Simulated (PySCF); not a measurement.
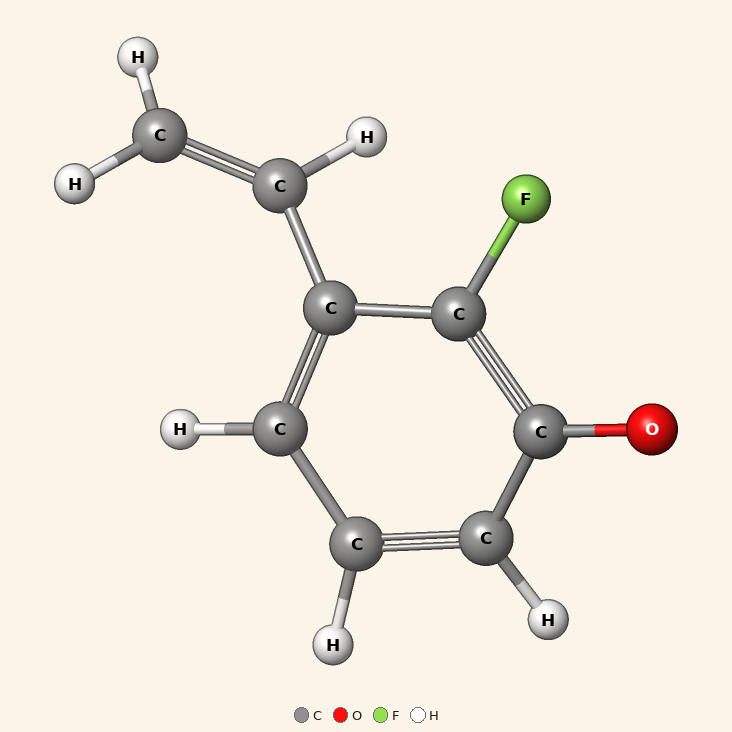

The species has charge −1 and is a spin singlet. Geometry: a frame of a GFN2-xTB molecular-dynamics simulation, not a minimum. Method: PBE0/pcSseg-1, gas phase (PySCF 2.14.0).

Question: Estimate the HOMO energy (Kohn–Sham orbital).

Answer: −0.65 eV.

Run time: the PBE0/pcSseg-1 NMR shielding run behind this (16 atoms in its input) took 75 s of wall time on one thread (processor not recorded).
